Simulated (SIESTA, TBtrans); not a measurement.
# Transport through 21 atomic layers of CdS(001), S-terminated, between Ag(100) leads (relaxed at zero bias, lead layers held), part 3 of 3

Which level of theory is enough for the transmission of 21 atomic layers of CdS(001), S-terminated, between Ag(100) leads (relaxed at zero bias, lead layers held)? The current runs along the third cell vector; the first and last atoms are layers of the leads.

SIESTA 5.4.2 and TBtrans 5.4.2; PBE, numerical atomic orbitals (DZP), PseudoDojo norm-conserving files converted to PSML; other levels are named step by step (the session's first sound run).

So far, conductance (G₀): step 5 (T(E) at 0 V, case PBE, DZP, periodic) 0.00117. Also open channels of the lead: step 5 1.83.

## (7) T(E) at 0 V, case basis SZP

This step: PBE, numerical atomic orbitals (SZP), PseudoDojo norm-conserving files converted to PSML; Hamiltonian of the periodic cell between leads' self-energies (TBtrans 5.4.2).

File TBT.fdf:

```
TS.Voltage 0 eV
TBT.HS DEV.TSHS
%block TBT.k
  8 0 0 0.0
  0 8 0 0.0
  0 0 1 0.0
%endblock TBT.k
%block TBT.Contour.line
  from -1.02 eV to 1.02 eV
  delta 0.04 eV
  method mid-rule
%endblock TBT.Contour.line
TBT.T.Bulk true
TBT.DOS.Gf true
TBT.T.Eig 3
TBT.Elecs.Eta 0.0001 eV
%include DEV.fdf
```

Run with:

```sh
$ OMP_NUM_THREADS=1 mpirun -n 4 tbtrans TBT.fdf > szp.tbt0.out
```

What it wrote:

```text
[set-up: chosen lines alone; mixer, timer, moment and ruler lines and repeats of a warning are left out throughout]
                           *  WELCOME TO TBtrans  *
reinit: Reading from file TBT.fdf
reinit: System Label: DEV
tbt: Number of transport k-points = 34
tbt: Electronic temperature (reference)             =  300.0000 K
tbt: No applied bias
tbt:           >> Electrodes <<
tbt: >> Left
tbt:   Chemical shift                               =    0.000000 eV
tbt:   Electronic temperature                       =  300.000000 K
[...]
tbt:   Electronic temperature                       =  300.000000 K
tbt:   Electrode self-energy imaginary Eta          =  0.1000E-03 eV
ts:              >> TBtrans contour <<
 Left principal cell is perfect!
 Right principal cell is perfect!
Region (31): [A]-device
  [ 9 -- 39 ]
  [ 1 -- 8 ]
  [ 9 -- 14 ]
  [ 40 -- 47 ]
  [ 33 -- 39 ]
Region (7): [TRI] device region
tbt: [memory] sum of electrode and sparse: 7.933 MB
tbt: Estimated file size of DEV.TBT.nc: 3.798 MB
[...]
Currents (ensure entire Fermi function window):
Left -> Right, V [V] / I [A]:  0.00000     V /  0.00000     A
Left -> Right, V [V] / P [W]:  0.00000     V /  0.00000     W
```

It took 60 s on 4 MPI ranks of Arm Neoverse V1, shared host; peak memory 0.2 GiB.

This step gave:

- transmission at the Fermi level: 6.83e-5
- conductance: 7.42e-5 G₀
- conductance per area: 3.34e10 S/m²
- thermopower: -56.08 μV/K

One spin. Transmission against energy, zero at the Fermi level:

| energy (eV) | transmission |
| --- | --- |
| -1.000 | 6.3e-5 |
| -0.920 | 4.1e-5 |
| -0.800 | 2.5e-5 |
| -0.720 | 2.0e-5 |
| -0.600 | 1.6e-5 |
| -0.520 | 1.6e-5 |
| -0.400 | 1.6e-5 |
| -0.320 | 1.8e-5 |
| -0.200 | 2.5e-5 |
| -0.120 | 3.5e-5 |
| 0.000 | 6.8e-5 |
| 0.120 | 1.8e-4 |
| 0.200 | 4.4e-4 |
| 0.320 | 0.00336 |
| 0.400 | 0.0154 |
| 0.480 | 0.00777 |
| 0.600 | 0.00453 |
| 0.720 | 0.00671 |
| 0.800 | 0.0120 |
| 0.880 | 0.0334 |
| 0.920 | 0.0676 |
| 1.000 | 0.0237 |

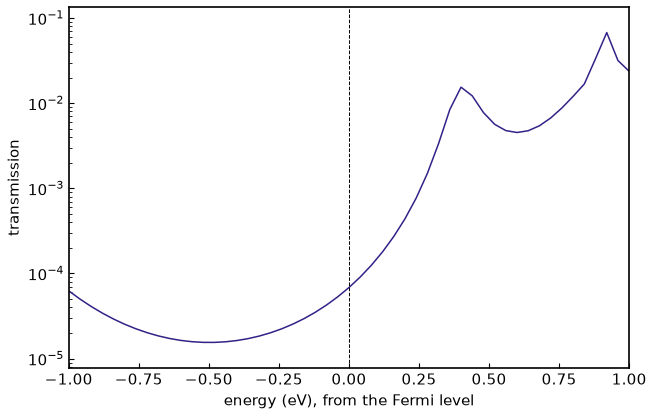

Transmission against energy.

The conductance is 7.4e-5 G0, 0.063 times that of the case PBE, DZP, periodic. At the Fermi level one eigenchannel carries it, with T = 6.8e-5 (means over the transverse mesh). The thermopower is negative, since T(E) rises through the Fermi level. A single transverse k-point gives 100 % of T at the Fermi level, so the value hangs on the mesh. By hand: Mott's formula S = −(π²k²T/3e) d ln T/dE has the factor 7.33 µV/K × eV at 300 K; T(−0.05 eV) = 5.05e-5 and T(+0.05 eV) = 9.93e-5 give a slope of 6.75 per eV and S ≈ -49.5 µV/K, against -56.1 from the full integral. Per area that is a resistance of 30.0 Ω µm².

## (8) The ladder of levels

This step: transmission of one junction over levels of basis, functional and code, with cost (SIESTA post-processed).

The levels are set side by side. They share one geometry, unless a row names other leads, so they differ by the settings that each row names.

Times from shared hosts. Ladder, by row:

| level | program | T at E_F, sum over listed spins | conductance (G0) | r.m.s. of T(E) from the first row | core-minutes, all zero-bias steps |
| --- | --- | --- | --- | --- | --- |
| PBE, DZP, periodic | TBtrans | 8.82e-4 | 0.001171 | 0 | 62.61 |
| basis SZP | TBtrans | 6.83e-5 | 7.42e-5 | 0.01407 | 24.25 |

1e-10 stands for smaller values and for energies where a level's lead has no channel. Table of transmission by energy, zero at the Fermi level:

| energy (eV) | PBE, DZP, periodic | basis SZP |
| --- | --- | --- |
| -1.000 | 2.0e-4 | 6.3e-5 |
| -0.880 | 1.1e-4 | 3.4e-5 |
| -0.760 | 7.0e-5 | 2.2e-5 |
| -0.640 | 5.6e-5 | 1.7e-5 |
| -0.520 | 5.5e-5 | 1.6e-5 |
| -0.400 | 6.6e-5 | 1.6e-5 |
| -0.280 | 9.9e-5 | 2.0e-5 |
| -0.160 | 1.9e-4 | 3.0e-5 |
| -0.040 | 5.5e-4 | 5.3e-5 |
| 0.000 | 8.8e-4 | 6.8e-5 |
| 0.040 | 0.00153 | 9.1e-5 |
| 0.160 | 0.0124 | 2.7e-4 |
| 0.200 | 0.0155 | 4.4e-4 |
| 0.280 | 0.00852 | 0.00150 |
| 0.400 | 0.00590 | 0.0154 |
| 0.520 | 0.00877 | 0.00565 |
| 0.640 | 0.0171 | 0.00475 |
| 0.720 | 0.0678 | 0.00671 |
| 0.760 | 0.0347 | 0.00879 |
| 0.880 | 0.0331 | 0.0334 |
| 1.000 | 0.0717 | 0.0237 |

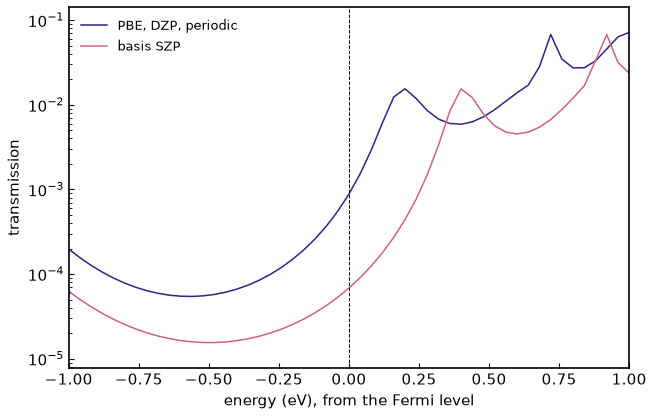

Transmission against energy.

## (9) What came out

```json
{
  "conductance, PBE, DZP, periodic": "0.00117 G₀",
  "conductance, basis SZP": "7.4e-5 G₀",
  "largest force component left on a free atom in the relaxation shown, at its settings": "0.0798 eV/Å"
}
```

**Reading.** The conductance is 0.00117 G0 by PBE, DZP, periodic and spans 7.4e-5 (basis SZP) to 0.00117 G0 (PBE, DZP, periodic) over the 2 levels of the ladder counted here; side tests aren't counted. So the choice decides the result. In the case PBE, DZP, periodic the junction passes 0.064 % of what the lead's channels allow, which is tunnelling. Among rungs that give a conductance the cost spans 24 to 63 core-minutes on shared hosts, where costs within about 30 % count as alike and the number of cycles enters too; no other level comes within 10 % of the conductance by PBE, DZP, periodic. The transverse mesh and the energy step were not refined, so the conductance is not shown to be converged. The barrier is strained to the lead's lattice, with one termination and registry; semilocal functionals give it too small a gap. Of the session's 8 records, 1 is not shown: repeated electrode runs and relaxations, cycles of the same form as earlier ones, some side tests of settings, or summaries that rest on unsound runs.

[Logs are printed without paths, hosts, clocks, repeated set-up lines and the standing remarks that a program may print on its own settings, such as how far it seeks lower states.]

[Hosts, paths, dates, database ids (printed as entryN), source tags and the programs' standing remarks are cut or masked in the printed files.]

[The hand estimate by Mott's formula is printed only where it lies within 25 % of the full integral.]
